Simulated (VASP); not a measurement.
## Initial- and final-state core-level shifts of IrAu7

Which atoms of IrAu7 bind their core electrons more tightly, and does the hole change the order?

Method: PBE; plane waves and PAW (Au, Ir), in the first sound run; inputs show where later runs differ, in VASP 6.6.1.

**1. Set-up**

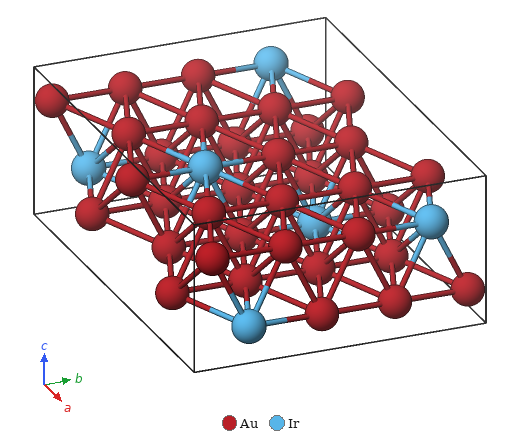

The starting structure, seen from a free direction (gold red, iridium blue). This picture shows the conventional cell, with its axes. Some periodic images of atoms are drawn too.

**2. Relaxation**

The atoms are relaxed first inside the given cell, which is kept (ISIF = 0), since local probes depend on the positions.

The input, INCAR:

```
SYSTEM = IrAu7
PREC = Normal
ENCUT = 330
EDIFF = 1E-05
NELM = 100
ISMEAR = 0
SIGMA = 0.1
LREAL = Auto
ALGO = Fast
GGA = PE
NBANDS = 106
LASPH = .TRUE.
LWAVE = .FALSE.
LCHARG = .FALSE.
KPAR = 8
IBRION = 2
NSW = 50
ISIF = 0
EDIFFG = -0.05
```

The input, POSCAR:

```
IrAu7
1.0
   -8.2546268639      0.0000000000      0.0000000000
    6.1909701479     -6.1909701479      4.1273134320
    8.2546268639      8.2546268639      0.0000000000
Au Ir
14 2
Direct
    0.0000000000      0.5000000000      0.1250000000
    0.0000000000      0.5000000000      0.3750000000
    0.0000000000      0.5000000000      0.6250000000
    0.0000000000      0.5000000000      0.8750000000
    0.0000000000      0.0000000000      0.0000000000
    0.0000000000      0.0000000000      0.2500000000
    0.0000000000      0.0000000000      0.5000000000
    0.0000000000      0.0000000000      0.7500000000
    0.5000000000      0.5000000000      0.1250000000
    0.5000000000      0.5000000000      0.6250000000
    0.5000000000      0.5000000000      0.8750000000
    0.5000000000      0.0000000000      0.0000000000
    0.5000000000      0.0000000000      0.2500000000
    0.5000000000      0.0000000000      0.7500000000
    0.5000000000      0.5000000000      0.3750000000
    0.5000000000      0.0000000000      0.5000000000
```

The input, KPOINTS:

```
Automatic mesh
0
Gamma
7 5 7
0 0 0
```

PAW data sets: Au and Ir (PBE family, release 64).

Started as:

```sh
> mpirun -np 8 vasp_std
```

The program printed:

```text
[banner, memory and clock lines left out]
running    8 mpi-ranks, on    1 nodes
 distrk:  each k-point on    1 cores,    8 groups
 distr:  one band on    1 cores,    1 groups

 POSCAR found type information on POSCAR AuIr
 POSCAR found :  2 types and      16 ions
|                                                                             |
|           W    W    AA    RRRRR   N    N  II  N    N   GGGG   !!!           |
|           W    W   A  A   R    R  NN   N  II  NN   N  G    G  !!!           |
|           W    W  A    A  R    R  N N  N  II  N N  N  G       !!!           |
|           W WW W  AAAAAA  RRRRR   N  N N  II  N  N N  G  GGG   !            |
|           WW  WW  A    A  R   R   N   NN  II  N   NN  G    G                |
|           W    W  A    A  R    R  N    N  II  N    N   GGGG   !!!           |
|                                                                             |
|     For optimal performance we recommend to set                             |
|       NCORE = 2 up to number-of-cores-per-socket                            |
|     NCORE specifies how many cores store one orbital (NPAR=cpu/NCORE).      |
|     This setting can greatly improve the performance of VASP for DFT.       |
|     The default, NCORE=1 might be grossly inefficient on modern             |
|     multi-core architectures or massively parallel machines. Do your        |
|     Unfortunately you need to use the default for GW and RPA                |
|     calculations (for HF NCORE is supported but not extensively tested      |
|     yet).                                                                   |
|                                                                             |

 LDA part: xc-table for (Slater+PW92), standard interpolation
 POSCAR, INCAR and KPOINTS ok, starting setup
 FFT: planning ... GRIDC
 FFT: planning ... GRID_SOFT
 FFT: planning ... GRID
 WAVECAR not read
 entering main loop
       N       E                     dE             d eps       ncg     rms          rms(c)
DAV:   1     0.975086739243E+03    0.97509E+03   -0.65523E+04 15336   0.109E+03
DAV:   2    -0.164148837781E+02   -0.99150E+03   -0.93195E+03 15834   0.298E+02
DAV:   3    -0.640901449115E+02   -0.47675E+02   -0.44745E+02 17192   0.677E+01
DAV:   4    -0.654262243607E+02   -0.13361E+01   -0.13260E+01 16658   0.128E+01
DAV:   5    -0.654691183960E+02   -0.42894E-01   -0.42834E-01 16974   0.208E+00    0.338E+01
RMM:   6    -0.622070890435E+02    0.32620E+01   -0.15825E+01 15268   0.126E+01    0.267E+01
RMM:   7    -0.618080216711E+02    0.39907E+00   -0.76180E+00 15486   0.103E+01    0.176E+01
RMM:   8    -0.601636801560E+02    0.16443E+01   -0.17209E+00 15264   0.506E+00    0.485E+00
RMM:   9    -0.601600535208E+02    0.36266E-02   -0.37212E-01 15275   0.148E+00    0.312E+00
RMM:  10    -0.601201174168E+02    0.39936E-01   -0.69670E-02 15264   0.959E-01    0.511E-01
RMM:  11    -0.601203945205E+02   -0.27710E-03   -0.11506E-02 15482   0.316E-01    0.250E-01
RMM:  12    -0.601204744668E+02   -0.79946E-04   -0.28214E-03 16602   0.141E-01    0.112E-01
RMM:  13    -0.601205294458E+02   -0.54979E-04   -0.60720E-04 19148   0.599E-02    0.477E-02
RMM:  14    -0.601205240565E+02    0.53893E-05   -0.56726E-05 11489   0.187E-02
   1 F= -.60120524E+02 E0= -.60102480E+02  d E =-.601205E+02
 curvature:   0.00 expect dE= 0.000E+00 dE for cont linesearch  0.000E+00
 trial: gam= 0.00000 g(F)=  0.577E-01 g(S)=  0.000E+00 ort = 0.000E+00 (trialstep = 0.100E+01)
 search vector abs. value=  0.577E-01
 bond charge predicted
       N       E                     dE             d eps       ncg     rms          rms(c)
DAV:   1    -0.601479623989E+02   -0.27433E-01   -0.18015E+01 15700   0.108E+01    0.441E-01
RMM:   2    -0.601622604410E+02   -0.14298E-01   -0.14523E-01 15264   0.155E+00    0.418E-01
RMM:   3    -0.601652200742E+02   -0.29596E-02   -0.31371E-02 19962   0.625E-01    0.277E-01
RMM:   4    -0.601645573730E+02    0.66270E-03   -0.22019E-03 15575   0.150E-01    0.219E-01
RMM:   5    -0.601643913768E+02    0.16600E-03   -0.23645E-03 15270   0.146E-01    0.185E-01
RMM:   6    -0.601644806749E+02   -0.89298E-04   -0.15597E-03 15288   0.140E-01    0.121E-01
RMM:   7    -0.601643528481E+02    0.12783E-03   -0.23737E-04 15266   0.740E-02    0.562E-02
RMM:   8    -0.601642580601E+02    0.94788E-04   -0.17944E-04 15265   0.351E-02    0.301E-02
RMM:   9    -0.601642452174E+02    0.12843E-04   -0.45012E-05 12631   0.205E-02    0.132E-02
RMM:  10    -0.601642414172E+02    0.38002E-05   -0.19309E-05  8754   0.147E-02
   2 F= -.60164241E+02 E0= -.60146081E+02  d E =-.437174E-01
[...]
3 F= -.60179598E+02 E0= -.60161317E+02  d E =-.590735E-01
[...]
4 F= -.60179824E+02 E0= -.60161528E+02  d E =-.592998E-01
 curvature:  -1.02 expect dE=-0.128E-02 dE for cont linesearch -0.743E-06
 trial: gam= 0.02533 g(F)=  0.126E-02 g(S)=  0.000E+00 ort =-0.205E-03 (trialstep = 0.121E+01)
 search vector abs. value=  0.128E-02
 bond charge predicted
       N       E                     dE             d eps       ncg     rms          rms(c)
DAV:   1    -0.601805290349E+02   -0.69598E-03   -0.56400E-01 15410   0.191E+00    0.904E-02
RMM:   2    -0.601809633579E+02   -0.43432E-03   -0.44213E-03 15264   0.267E-01    0.527E-02
RMM:   3    -0.601810346922E+02   -0.71334E-04   -0.81437E-04 19246   0.104E-01    0.375E-02
RMM:   4    -0.601810286604E+02    0.60318E-05   -0.83755E-05 12431   0.285E-02
   5 F= -.60181029E+02 E0= -.60162748E+02  d E =-.120485E-02
 trial-energy change:   -0.001205  1 .order   -0.001127   -0.001510   -0.000745
 step:   1.8205(harm=  2.3834)  dis= 0.00409  next Energy=   -60.181228 (dE=-0.140E-02)
 reached required accuracy - stopping structural energy minimisation
```

Elapsed: 8.6 min, on 8 MPI ranks of Intel Xeon Platinum 8559C (Emerald Rapids), shared host; peak memory 6.6 GiB.

The logs omit lines about the potential files and the build; timing stands in the text.

Parts of OUTCAR (step 2):

```text
ion  position               nearest neighbor table
   1  0.000  0.500  0.125-   2 2.92   4 2.92  15 2.92  11 2.92  16 2.92  13 2.92  12 2.92  14 2.92
                             8 2.92   8 2.92   7 2.92   7 2.92
   2  0.000  0.500  0.375-   1 2.92   3 2.92  10 2.92   9 2.92  16 2.92  14 2.92  12 2.92  13 2.92
                             5 2.92   5 2.92   8 2.92   8 2.92
   3  0.000  0.500  0.625-   2 2.92   4 2.92  11 2.92  15 2.92  14 2.92  12 2.92  13 2.92  16 2.92
                             6 2.92   6 2.92   5 2.92   5 2.92
   4  0.000  0.500  0.875-   1 2.92   3 2.92   9 2.92  10 2.92  13 2.92  12 2.92  14 2.92  16 2.92
                             7 2.92   7 2.92   6 2.92   6 2.92
   5  0.000  0.000  0.000-   6 2.92   8 2.92  13 2.92  14 2.92  15 2.92   9 2.92  10 2.92  11 2.92
                             3 2.92   3 2.92   2 2.92   2 2.92
   6  0.000  0.000  0.250-   5 2.92   7 2.92  16 2.92  12 2.92  10 2.92  15 2.92   9 2.92  11 2.92
                             4 2.92   4 2.92   3 2.92   3 2.92
   7  0.000  0.000  0.500-   6 2.92   8 2.92  14 2.92  13 2.92  10 2.92  11 2.92   9 2.92  15 2.92
                             1 2.92   1 2.92   4 2.92   4 2.92
   8  0.000  0.000  0.750-   5 2.92   7 2.92  12 2.92  16 2.92   9 2.92  11 2.92  10 2.92  15 2.92
                             2 2.92   2 2.92   1 2.92   1 2.92
   9  0.500  0.500  0.125-   2 2.92  11 2.92  15 2.92   4 2.92   7 2.92   6 2.92   5 2.92   8 2.92
                            14 2.92  16 2.92  14 2.92  16 2.92
  10  0.500  0.500  0.625-   4 2.92  11 2.92  15 2.92   2 2.92   8 2.92   5 2.92   6 2.92   7 2.92
                            13 2.92  12 2.92  13 2.92  12 2.92
  11  0.500  0.500  0.875-   1 2.92   9 2.92  10 2.92   3 2.92   6 2.92   5 2.92   7 2.92   8 2.92
                            16 2.92  13 2.92  16 2.92  13 2.92
  12  0.500  0.000  0.000-   6 2.92  13 2.92  14 2.92   8 2.92   1 2.92   2 2.92   3 2.92   4 2.92
                            10 2.92  15 2.92  10 2.92  15 2.92
  13  0.500  0.000  0.250-   7 2.92  12 2.92  16 2.92   5 2.92   2 2.92   3 2.92   1 2.92   4 2.92
                            11 2.92  10 2.92  11 2.92  10 2.92
  14  0.500  0.000  0.750-   5 2.92  12 2.92  16 2.92   7 2.92   1 2.92   4 2.92   2 2.92   3 2.92
                            15 2.92   9 2.92  15 2.92   9 2.92
  15  0.500  0.500  0.375-   3 2.92   9 2.92  10 2.92   1 2.92   8 2.92   7 2.92   5 2.92   6 2.92
                            12 2.92  14 2.92  12 2.92  14 2.92
  16  0.500  0.000  0.500-   8 2.92  13 2.92  14 2.92   6 2.92   3 2.92   4 2.92   1 2.92   2 2.92
                             9 2.92  11 2.92   9 2.92  11 2.92

  LATTYP: Found a base centered monoclinic cell.
 ALAT       =    10.1098119169
 B/A-ratio  =     1.1547005384
 C/A-ratio  =     0.5000000000
 COS(beta)  =    -0.3333333333

 Subroutine GETGRP returns: Found  4 space group operations
 (whereof  1 operations were pure point group operations)

The static configuration has the point symmetry C_1 .
 The point group associated with its full space group is C_2h.

 Found     72 irreducible k-points:

   k-points           NKPTS =     72   k-points in BZ     NKDIM =     72   number of bands    NBANDS=    106

   dimension x,y,z NGX =    40 NGY =   48 NGZ =   54
   dimension x,y,z NGXF=    80 NGYF=   96 NGZF=  108

   ENCUT  =  330.0 eV  24.25 Ry    4.92 a.u.  12.23 14.34 17.29*2*pi/ulx,y,z

   NELECT =     172.0000    total number of electrons

 k-points in reciprocal lattice and weights: Automatic mesh
   0.00000000  0.00000000  0.00000000       0.004
   0.14285714 -0.00000000  0.00000000       0.008
   0.28571429 -0.00000000  0.00000000       0.008
   0.42857143  0.00000000  0.00000000       0.008
   0.00000000  0.20000000  0.00000000       0.008
   0.14285714  0.20000000  0.00000000       0.008
   0.28571429  0.20000000  0.00000000       0.008
   0.42857143  0.20000000  0.00000000       0.008
  -0.42857143  0.20000000  0.00000000       0.008
[...]
-0.28571429  0.40000000  0.42857143       0.016
  -0.14285714  0.40000000  0.42857143       0.016

 average (electrostatic) potential at core
       1 -64.8807       2 -64.8269       3 -64.8807       4 -64.8269       5 -64.8269
       6 -64.8807       7 -64.8269       8 -64.8807       9 -64.9072      10 -64.8630
      11 -64.8799      12 -64.8799      13 -64.8630      14 -64.9072      15 -48.9477
      16 -48.9477

 E-fermi :   8.6063

 k-point     1 :       0.0000    0.0000    0.0000
  band No.  band energies     occupation
    ...
     83       8.0122      2.00000
     84       8.1101      2.00000
     85       8.1406      2.00000
     86       8.2478      2.00000
     87       8.4706      1.94497
     88       9.0073      0.00000
     89       9.1061      0.00000
     90       9.9264      0.00000
     91      10.7710      0.00000
     92      10.7884      0.00000
    ...

 k-point     2 :       0.1429   -0.0000    0.0000
  band No.  band energies     occupation
    ...
     82       7.8257      2.00000
     83       7.9287      2.00000
     84       8.1123      2.00000
     85       8.1788      2.00000
     86       8.6448      0.58588
     87       8.7627      0.02700
     88       8.8180      0.00276
     89       8.9375      0.00000
     90       9.0080      0.00000
     91       9.1014      0.00000
    ...

 k-point     3 :       0.2857   -0.0000    0.0000
  band No.  band energies     occupation
    ...
     83       8.2143      2.00000
     84       8.2449      2.00000
     85       8.3055      1.99998
     86       8.3977      1.99683
     87       8.4324      1.98607
     88       9.4614      0.00000
     89       9.5638      0.00000
     90       9.5808      0.00000
     91       9.6014      0.00000
     92       9.9063      0.00000
    ...

  energy-cutoff  :      330.00
  volume of cell :      281.23
      direct lattice vectors                 reciprocal lattice vectors
    -8.254626864  0.000000000  0.000000000    -0.121144180  0.121144180  0.363432539
     6.190970148 -6.190970148  4.127313432     0.000000000  0.000000000  0.242288359
     8.254626864  8.254626864  0.000000000     0.000000000  0.121144180  0.181716270

 POSITION                                       TOTAL-FORCE (eV/Angst)
 -----------------------------------------------------------------------------------
      4.12741     -2.04560      2.08971         0.003581     -0.021667      0.009624
      6.19353     -0.02471      2.08635         0.020139     -0.022551     -0.002057
      0.01806      2.06376      2.03760        -0.021667      0.003581     -0.009624
      2.03894      4.12988      2.04096        -0.022551      0.020139      0.002057
      0.02471     -0.00256      0.02269         0.022551     -0.020139     -0.002057
      2.04560      2.06356      0.02606         0.021667     -0.003581      0.009624
      2.06109     -2.03894      4.10462        -0.020139      0.022551      0.002057
      4.12721     -0.01806      4.10126        -0.003581      0.021667     -0.009624
     -0.00136     -2.06501      2.06366        -0.007302     -0.007302      0.000000
      4.10749      2.04384      2.06366         0.010414      0.010414     -0.000000
      6.21215      4.14849      2.06366         0.007068      0.007068      0.000000
      4.10613      8.23345      0.00000        -0.007068     -0.007068      0.000000
     -2.04384      2.08348      0.00000        -0.010414     -0.010414      0.000000
      8.25598      0.00136      4.12731         0.007302      0.007302     -0.000000
      2.06363     -0.00003      2.06366        -0.008145     -0.008145      0.000000
      0.00003      4.12734      0.00000         0.008145      0.008145      0.000000
 -----------------------------------------------------------------------------------
    total drift:                                0.000023      0.000044     -0.000024

  FREE ENERGIE OF THE ION-ELECTRON SYSTEM (eV)
  ---------------------------------------------------
  free  energy   TOTEN  =       -60.1810286604 eV

  energy  without entropy=      -60.1444680343  energy(sigma->0) =      -60.16274835

 reached required accuracy - stopping structural energy minimisation

[... 3 further parts left out ...]
```

The run keeps the 4 symmetry operations of its start, so it cannot find a distortion of lower symmetry.

The steps of the relaxation:

```csv
step,energy less that of the first step (eV),largest force (eV/Å)
1,0.0000,0.3357
2,-0.0437,0.1768
3,-0.0591,0.0655
4,-0.0593,0.0589
5,-0.0605,0.0303
```

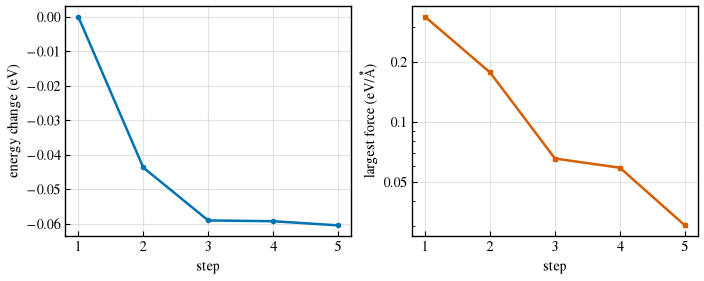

Energy and largest force along the relaxation.

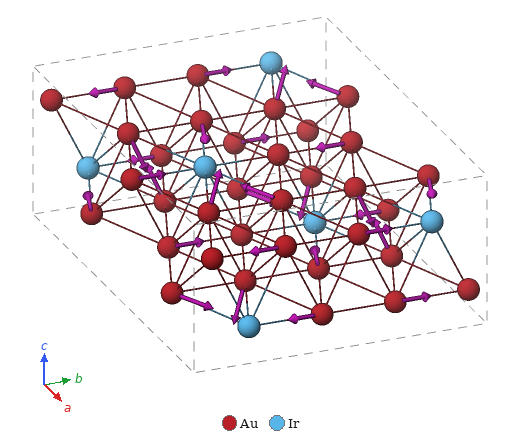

Displacements in the relaxation, exaggerated; the longest in the cell stands for 0.03 Å. Some periodic images of atoms are drawn too.

The atoms that moved most (Å):

```csv
atom,dx,dy,dz,length
Au4,-0.025,0.003,-0.023,0.034
Au5,0.025,-0.003,0.023,0.034
Au2,0.003,-0.025,0.023,0.034
Au7,-0.003,0.025,-0.023,0.034
Au8,0.000,-0.018,-0.026,0.032
Au3,0.018,0.000,-0.026,0.032
Au6,-0.018,0.000,0.026,0.032
Au1,0.000,0.018,0.026,0.032
```

Final coordinates:

```xyz
16
Lattice="-8.2546 0.0000 0.0000 6.1910 -6.1910 4.1273 8.2546 8.2546 0.0000" Properties=species:S:1:pos:R:3 pbc="T T T"
Au    4.1274   -2.0456    2.0897
Au    6.1935   -0.0247    2.0864
Au    8.2727    2.0638    2.0376
Au   10.2936    4.1299    2.0410
Au    0.0247   -0.0026    0.0227
Au    2.0456    2.0636    0.0261
Au    4.1247    4.1520   -0.0227
Au    6.1909    6.1729   -0.0261
Au   -0.0014   -2.0650    2.0637
Au    4.1075    2.0438    2.0637
Au    6.2121    4.1485    2.0637
Au   -4.1485   -0.0212    0.0000
Au   -2.0438    2.0835    0.0000
Au    2.0650    6.1923    0.0000
Ir    2.0636    0.0000    2.0637
Ir    0.0000    4.1273    0.0000
```

Numbers from this step:

```
free energy (TOTEN)     : -60.1810 eV
energy at zero smearing : -60.1627 eV
Fermi energy            : 8.606 eV
```

At PBE, with these data sets, the largest force is down to 0.030 eV/Å.

[end of part 1 of 3]

[Lines on the potential files, build, host, timing and source positions are cut from VASP's logs without a mark.]

[Logs are printed without paths, hosts, clocks, repeated set-up lines and the standing remarks that a program may print on its own settings, such as how far it seeks lower states.]

[Hosts, paths, dates, database ids (printed as entryN), source tags and the programs' standing remarks are cut or masked in the printed files.]
